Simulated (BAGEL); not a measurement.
# ROHF/aug-cc-pVDZ (density fitting with qzvpp-jkfit) run of BNH3O (SMILES N[B]O)

What is the vertical doublet–quartet gap of BNH3O at ROHF/aug-cc-pVDZ (density fitting with qzvpp-jkfit)? 

The results are computed with BAGEL 1.2.2.

1 further run of the same task is left out (set aside as unsound or not needed).

### Step 1. Starting point

The species is BNH3O (6 atoms), meant as a doublet with charge 0. As SMILES, `N[B]O`. The coordinates come from a PBE0-D4/def2-TZVP relaxation. This is one conformer, not always the lowest.

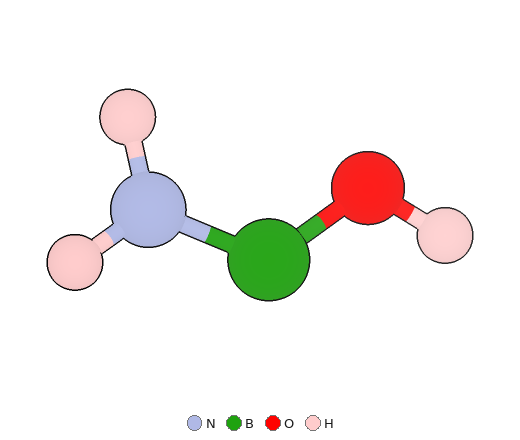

The structure, seen from a chosen angle (nitrogen light blue, boron green, oxygen red, hydrogen pink).

### Step 2. A single-point energy at ROHF/aug-cc-pVDZ (density fitting with qzvpp-jkfit)

input.json reads:

```json
{ "bagel" : [

{
  "title" : "molecule",
  "basis" : "aug-cc-pvdz.json",
  "df_basis" : "qzvpp-jkfit",
  "angstrom" : "true",
  "geometry" : [
    { "atom" : "N", "xyz" : [   -0.781300,    0.184600,   -0.560400 ] },
    { "atom" : "B", "xyz" : [    0.032600,   -0.490400,    0.341500 ] },
    { "atom" : "O", "xyz" : [    1.270200,   -0.047100,    0.684600 ] },
    { "atom" : "H", "xyz" : [   -1.694900,   -0.139800,   -0.815500 ] },
    { "atom" : "H", "xyz" : [   -0.498900,    1.042700,   -1.012000 ] },
    { "atom" : "H", "xyz" : [    1.714300,   -0.614000,    1.315700 ] }
  ]
},
{
  "title" : "rohf",
  "nopen" : 1
},
{
  "title" : "print",
  "file" : "orbitals.molden",
  "orbitals" : "true"
}

]}
```

The basis set aug-cc-pVDZ is read from a file made from the Basis Set Exchange's data (not shown).

Started as:

```bash
$ BAGEL_NUM_THREADS=1 BAGEL input.json > input.out
```

Output:

```text
* using 1 threads per process

  ===============================================================
  ===============================================================

  *** Geometry ***

  { "atom" : "N", "xyz" : [     -1.476443,      0.348843,     -1.059003 ] },
  { "atom" : "B", "xyz" : [      0.061605,     -0.926722,      0.645341 ] },
  { "atom" : "O", "xyz" : [      2.400330,     -0.089006,      1.293707 ] },
  { "atom" : "H", "xyz" : [     -3.202897,     -0.264184,     -1.541072 ] },
  { "atom" : "H", "xyz" : [     -0.942784,      1.970417,     -1.912403 ] },
  { "atom" : "H", "xyz" : [      3.239557,     -1.160292,      2.486313 ] },

  Number of auxiliary basis functions:      283

  Since a DF basis is specified, we compute 2- and 3-index integrals:
    o Being stored without compression. Storage requirement is 0.021 GB

  Number of basis functions:       96
  Number of electrons      :       23

    * METHOD: MOLECULE                             0.08

  *** Open-shell HF ***

  === Nuclear Repulsion ===
    61.4384600547

      * DIIS with orbital gradients will be used.

  === ROHF iteration (aug-cc-pvdz.json) ===
      0       -155.26707538          0.06019378           0.04
      1       -155.60914602          0.04458605           0.05
      2       -155.73441359          0.02341332           0.05
      3       -155.80292024          0.00248981           0.04
      4       -155.80410960          0.00088496           0.05
      5       -155.80437885          0.00029756           0.04
      6       -155.80442698          0.00010168           0.05
      7       -155.80443817          0.00003949           0.05
      8       -155.80444141          0.00001335           0.05
      9       -155.80444338          0.00000382           0.05
     10       -155.80444429          0.00000225           0.05
     11       -155.80444424          0.00000058           0.05
     12       -155.80444434          0.00000020           0.05
     13       -155.80444437          0.00000006           0.04
     14       -155.80444437          0.00000002           0.05
     15       -155.80444437          0.00000001           0.05
    * SCF iteration converged.

    * S^2 (ROHF) is 0.7500

    * Permanent dipole moment:
           (    0.176679,     0.021276,     0.078448) a.u.

    * METHOD: ROHF                                 0.82

    * METHOD: PRINT                                0.02

  ===============================================================
```

Run time: 1.1 s. Hardware: 1 thread of Arm Neoverse V2, shared host.

### Step 3. The quartet

hf.json reads:

```json
{ "bagel" : [

{
  "title" : "molecule",
  "basis" : "aug-cc-pvdz.json",
  "df_basis" : "qzvpp-jkfit",
  "angstrom" : true,
  "geometry" : [
    { "atom" : "N", "xyz" : [   -0.781300,    0.184600,   -0.560400 ] },
    { "atom" : "B", "xyz" : [    0.032600,   -0.490400,    0.341500 ] },
    { "atom" : "O", "xyz" : [    1.270200,   -0.047100,    0.684600 ] },
    { "atom" : "H", "xyz" : [   -1.694900,   -0.139800,   -0.815500 ] },
    { "atom" : "H", "xyz" : [   -0.498900,    1.042700,   -1.012000 ] },
    { "atom" : "H", "xyz" : [    1.714300,   -0.614000,    1.315700 ] }
  ]
},
{ "title" : "rohf", "nopen" : 3 },
{ "title" : "print", "file" : "orbitals.molden", "orbitals" : true }

]}
```

The basis set aug-cc-pVDZ is read from a file made from the Basis Set Exchange's data (not shown).

Started as:

```bash
$ BAGEL_NUM_THREADS=1 BAGEL hf.json > hf.out
```

Output:

```text
* using 1 threads per process

  ===============================================================
  ===============================================================

  *** Geometry ***

  { "atom" : "N", "xyz" : [     -1.476443,      0.348843,     -1.059003 ] },
  { "atom" : "B", "xyz" : [      0.061605,     -0.926722,      0.645341 ] },
  { "atom" : "O", "xyz" : [      2.400330,     -0.089006,      1.293707 ] },
  { "atom" : "H", "xyz" : [     -3.202897,     -0.264184,     -1.541072 ] },
  { "atom" : "H", "xyz" : [     -0.942784,      1.970417,     -1.912403 ] },
  { "atom" : "H", "xyz" : [      3.239557,     -1.160292,      2.486313 ] },

  Number of auxiliary basis functions:      283

  Since a DF basis is specified, we compute 2- and 3-index integrals:
    o Being stored without compression. Storage requirement is 0.021 GB

  Number of basis functions:       96
  Number of electrons      :       23

    * METHOD: MOLECULE                             0.08

  *** Open-shell HF ***

  === Nuclear Repulsion ===
    61.4384600547

      * DIIS with orbital gradients will be used.

  === ROHF iteration (aug-cc-pvdz.json) ===
      0       -155.16011570          0.05034104           0.04
      1       -155.46066028          0.03114338           0.05
      2       -155.53761804          0.01515467           0.05
      3       -155.57112286          0.00324547           0.05
      4       -155.57406567          0.00168471           0.05
      5       -155.57552199          0.00051851           0.05
      6       -155.57583163          0.00016519           0.05
      7       -155.57589386          0.00008245           0.05
      8       -155.57590824          0.00004008           0.05
      9       -155.57591621          0.00003015           0.05
     10       -155.57591658          0.00001622           0.05
     11       -155.57591739          0.00000801           0.05
     12       -155.57591618          0.00000296           0.05
     13       -155.57591562          0.00000075           0.05
     14       -155.57591543          0.00000032           0.05
     15       -155.57591537          0.00000013           0.05
     16       -155.57591540          0.00000007           0.05
     17       -155.57591540          0.00000004           0.05
     18       -155.57591540          0.00000004           0.05
     19       -155.57591540          0.00000003           0.05
     20       -155.57591540          0.00000003           0.05
     21       -155.57591540          0.00000002           0.05
     22       -155.57591540          0.00000001           0.05
     23       -155.57591540          0.00000001           0.05
    * SCF iteration converged.

    * S^2 (ROHF) is 3.7500

    * Permanent dipole moment:
           (    0.999253,    -1.030947,     1.248542) a.u.

    * METHOD: ROHF                                 1.22

    * METHOD: PRINT                                0.02

  ===============================================================
```

Wall time 1.5 s (1 thread of Arm Neoverse V2, shared host).

### Step 4. Outcome

Level: ROHF/aug-cc-pVDZ (density fitting with qzvpp-jkfit).

| quantity | value |
| --- | --- |
| doublet: total energy | -155.80444 Eh |
| doublet: dipole moment | 0.49 D |
| doublet: ⟨S²⟩ | 0.750 |
| quartet: total energy | -155.57592 Eh |
| quartet: dipole moment | 4.84 D |
| quartet: ⟨S²⟩ | 3.750 |
| vertical energy of the quartet above the doublet | 6.219 eV |

At this shape the quartet lies 6.22 eV (143 kcal/mol) above the doublet.
